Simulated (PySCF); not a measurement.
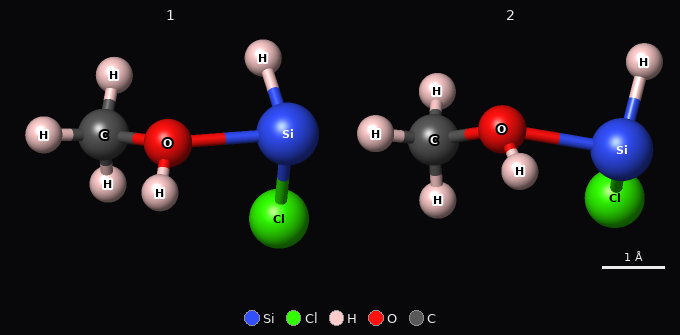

Two geometries of CH5ClOSi (started from a transition state, displaced along its imaginary mode), drawn at one scale. One is the start of a relaxation, the other its converged end. A ball-and-stick model, seen from a free direction.

Computed with PySCF, RKS PBE0-D4/def2-TZVP, density fitting. 

Which one is relaxed?

Structure 1 is the relaxed one. After 22 geometry steps the energy has fallen by 0.753 eV. An H atom moves most after the best rigid fit: 0.83 Å. Largest moves by element: H 0.83 Å, Cl 0.43 Å, Si 0.27 Å, O 0.25 Å, C 0.19 Å. Some distances before and after: H–Si 1.893 → 2.473 Å, H–O 0.897 → 0.964 Å, Cl–Si 2.101 → 2.149 Å, C–O 1.465 → 1.442 Å. Among the angles between lasting bonds that change: Si–O–H 70.6° → 108.3°, O–Si–H 96.9° → 86.0°, H–O–C 121.1° → 110.4°. Among other motions, groups turn about O–Si by about 40°.

The PBE0-D4/def2-TZVP run behind this (9 atoms in its input) took 78 s of wall time on 4 threads of AMD EPYC 9R45. The host was shared with other jobs, which can slow a run.
